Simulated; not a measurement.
# Layer-resolved density of states of 2H-WTe₂ under alpha-Ga₂S₃ ferroelectric layer

The density of states of 2H-WTe₂ under alpha-Ga₂S₃ ferroelectric layer, projected onto the atoms of each layer (PBE-D3(BJ), 18 × 18 k-points in the plane). Symbols along the top name the layers, the dashed line is the valence edge. The brightest or darkest 1 % of values share one colour.

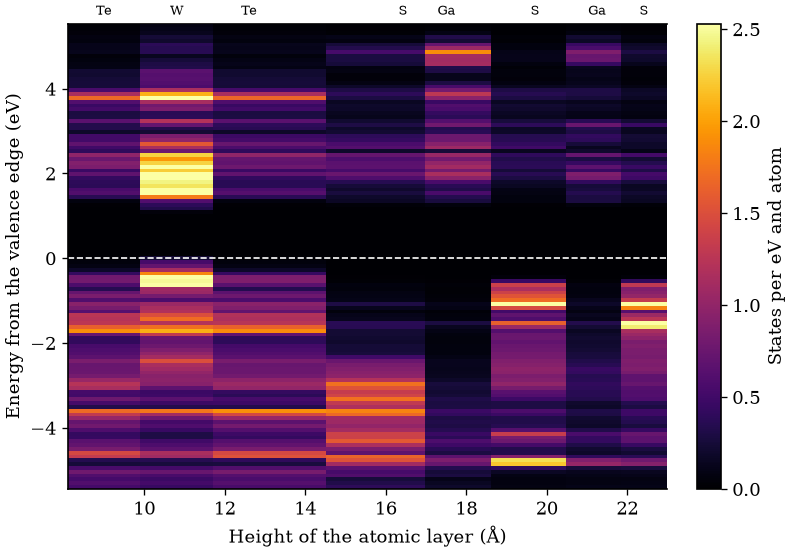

The lower sheet, 2H-WTe₂, has hardly any states from −0.2 to 1.3 eV, the upper one, alpha-Ga₂S₃ ferroelectric layer, from −0.6 to 1.4 eV. One pair of edges nearly coincides, so the kind of alignment isn't certain. Spin–orbit coupling is left out. Both sheets share one cell in the plane, so at least one of them is strained.

Unless a measurement is named, the values are calculated.

Cost of the run (SCF, bands and DOS, PBE-D3(BJ), Ga2Te2WS3, 8 atoms, k-mesh 18×18×1, cutoff 420 eV): 70 s of wall time on 4 threads of Intel Xeon at 2.50GHz (Skylake/Cascade Lake), shared host.
